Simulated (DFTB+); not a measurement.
**Single-point calculation, with input and output: C3H12Ge3**

- system: C3H12Ge3 (cyclo-(H2GeCH2)3)
- method: GFN1-xTB, R-SCC, dispersion built in (DFTB+ 25.1)

The geometry comes from this level: GFN2-xTB.

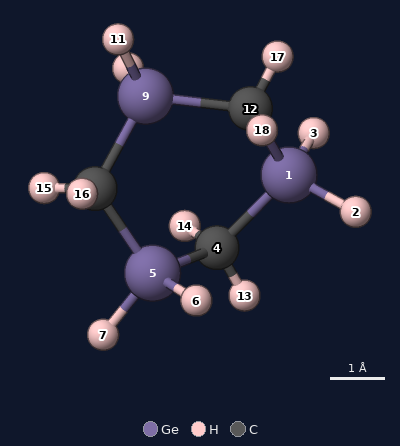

Figure 1. The structure (ball-and-stick view, seen at a tilt; atoms are numbered from 1 in the order of the input). Sticks mark near contacts.

The input (dftb_in.hsd)
```
# GFN1-XTB single point
Geometry = GenFormat {
  18 C
  Ge H C
     1  1      0.261160      0.043250      1.923320
     2  2      0.429130      1.278730      2.777950
     3  2      0.336590     -1.127230      2.877070
     4  3     -1.508240      0.056760      1.046320
     5  1     -1.431270      0.966200     -0.695980
     6  2     -0.917200      2.372650     -0.516270
     7  2     -2.818010      1.106260     -1.287970
     8  3     -0.256360     -0.019980     -1.940370
     9  1      1.188770     -1.000220     -1.018120
    10  2      0.718960     -2.389880     -0.666560
    11  2      2.367660     -1.187080     -1.949890
    12  3      1.737690     -0.049060      0.613810
    13  2     -2.235930      0.540640      1.696270
    14  2     -1.840850     -0.970480      0.893900
    15  2     -0.851330     -0.728820     -2.515390
    16  2      0.177060      0.684040     -2.649970
    17  2      2.599420     -0.538680      1.065420
    18  2      2.042760      0.962900      0.346470
}
Hamiltonian = xTB {
  Method = "GFN1-xTB"
  SCCTolerance = 0.0001
  Filling = Fermi {
    Temperature [K] = 300
  }
}
Options {
  WriteResultsTag = Yes
}
ParserOptions {
  ParserVersion = 14
}
```

Machine: 1 thread of Intel Xeon (Granite Rapids), 32 GiB of memory available, shared host.

Launched with:
```bash
dftb+ > run.log
```

What the program printed
```
|  DFTB+ development version (commit: a23bfb2)

Reading input file 'dftb_in.hsd'
Parser version: 14

--------------------------------------------------------------------------------

Processed input in HSD format written to 'dftb_pin.hsd'

Starting initialization...
--------------------------------------------------------------------------------
OpenMP threads:              1
Chosen random seed:          496196376
Current stacksize:           unlimited
Mode:                        Static calculation
Self consistent charges:     Yes
SCC-tolerance:                 0.100000E-03
Max. scc iterations:                    100
Shell resolved Hubbard:      Yes
Spin polarisation:           No
Nr. of up electrons:            18.000000
Nr. of down electrons:          18.000000
Periodic boundaries:         No
Electronic solver:           Relatively robust
Mixer:                       Broyden mixer
Mixing parameter:                  0.200000
Nr. of chrg. vec. in memory:            100
Max. SCC-cycles:                        100
tblite library version:      0.3.0
-> parametrization:          GFN1-xTB
-> repulsion:                Yes
-> dispersion:               Yes
-> halogen bonding:          Yes
-> electrostatics:           Yes
   -> isotropic:             Yes
   -> anisotropic:           No
   -> third-order:           Yes
Electronic temperature:              0.950045E-03 H      0.258520E-01 eV
Initial charges:             Set automatically (system chrg:   0.000E+00)
Included shells:            Ge:  s, p, d
                             H:  s, s2
                             C:  s, p
Extra options:
                             Mulliken analysis

--------------------------------------------------------------------------------

***  Geometry step: 0

 iSCC Total electronic   Diff electronic      SCC error
    1   -0.17434683E+02    0.00000000E+00    0.13872739E+01
    2   -0.17899311E+02   -0.17434683E+02    0.87184384E+00
    3   -0.17909928E+02   -0.46462811E+00    0.44261551E+00
    4   -0.17921658E+02   -0.10617009E-01    0.85200159E-01
    5   -0.17929698E+02   -0.11729394E-01    0.32459502E-01
    6   -0.17930032E+02   -0.80406285E-02    0.91072288E-02
    7   -0.17930016E+02   -0.33349263E-03    0.81103196E-02
    8   -0.17930071E+02    0.15834239E-04    0.25731550E-02
    9   -0.17930074E+02   -0.55226630E-04    0.37717720E-03
   10   -0.17930074E+02   -0.32020130E-05    0.50642627E-03
   11   -0.17930075E+02    0.89014630E-07    0.14134439E-03
   12   -0.17930075E+02   -0.20586861E-06    0.92616516E-04

Total Energy:                      -17.7545691663 H         -483.1264 eV
Extrapolated to 0K:                -17.7545691663 H         -483.1264 eV
Total Mermin free energy:          -17.7545691663 H         -483.1264 eV
Force related energy:              -17.7545691663 H         -483.1264 eV

--------------------------------------------------------------------------------
--------------------------------------------------------------------------------
SCC                                    +       0.01 ( 73.6%)       0.01 ( 76.5%)
--------------------------------------------------------------------------------
Missing                                +       0.00 ( 26.4%)       0.00 ( 23.5%)
Total                                  =       0.02 (100.0%)       0.02 (100.0%)
--------------------------------------------------------------------------------
```

File band.out
```
 KPT            1  SPIN            1  KWEIGHT    1.0000000000000000
     1    -18.3463  2.00000
     2    -17.8842  2.00000
     3    -17.8609  2.00000
     4    -16.5949  2.00000
     5    -16.5737  2.00000
     6    -16.0840  2.00000
     7    -14.6468  2.00000
     8    -14.5033  2.00000
     9    -14.4244  2.00000
    10    -13.5430  2.00000
    11    -13.1462  2.00000
    12    -13.0624  2.00000
    13    -13.0088  2.00000
    14    -12.8929  2.00000
    15    -12.5198  2.00000
    16    -12.3596  2.00000
    17    -12.0845  2.00000
    18    -11.9901  2.00000
    19     -6.3784  0.00000
    20     -6.0604  0.00000
    21     -5.9965  0.00000
    22     -5.8665  0.00000
    23     -5.3390  0.00000
    24     -5.3351  0.00000
    25     -5.0028  0.00000
    26     -4.9361  0.00000
    27     -4.0148  0.00000
    28     -3.9467  0.00000
    29     -3.8046  0.00000
    30     -3.3861  0.00000
    31     -2.5064  0.00000
    32     -2.4960  0.00000
    33     -2.2463  0.00000
    34     -2.1824  0.00000
    35     -2.0489  0.00000
    36     -1.7924  0.00000
    37     -1.6047  0.00000
    38     -1.3803  0.00000
    39     -1.0807  0.00000
    40     -1.0104  0.00000
    41     -0.7225  0.00000
    42     -0.3997  0.00000
    43     -0.0475  0.00000
    44      0.2408  0.00000
    45      0.8320  0.00000
    46      2.0033  0.00000
    47      2.1310  0.00000
    48      2.7989  0.00000
    49      4.2840  0.00000
    50      4.8211  0.00000
    51      6.2161  0.00000
    52      7.3281  0.00000
    53      8.0658  0.00000
    54      9.0733  0.00000
    55      9.3328  0.00000
    56      9.5835  0.00000
    57     11.6985  0.00000
    58     13.8461  0.00000
    59     14.7518  0.00000
    60     17.2130  0.00000
    61     19.1662  0.00000
    62     20.4541  0.00000
    63     22.0116  0.00000
```

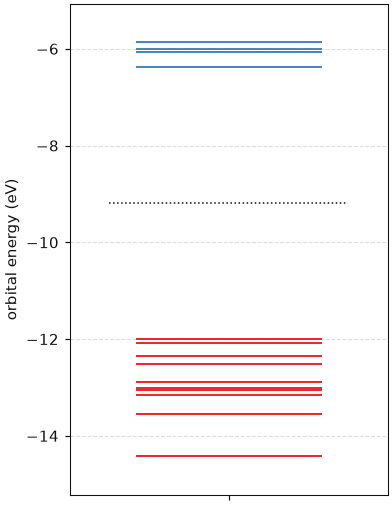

Figure 2. Orbital energies near the frontier; the dotted line parts filled from empty levels, and levels within 0.02 eV of each other stand side by side. Highest filled −11.99 eV, lowest empty −6.38 eV, 5.61 eV apart.

Results in brief

```tsv
quantity	value
outcome	converged
total energy	−17.754569 hartree
basis functions	63
HOMO	−11.99 eV
LUMO	−6.38 eV
dipole moment	0.54 D
peak memory	0.073 GiB
```

Remarks

Settings chosen away from the usual ones: scf_conv.

Timing: the DFTB+ run behind this (18 atoms in its input) needed 0.06 s of wall time on one thread of Intel Xeon 6975P-C (Granite Rapids). The machine was shared with other jobs, which can slow a run.
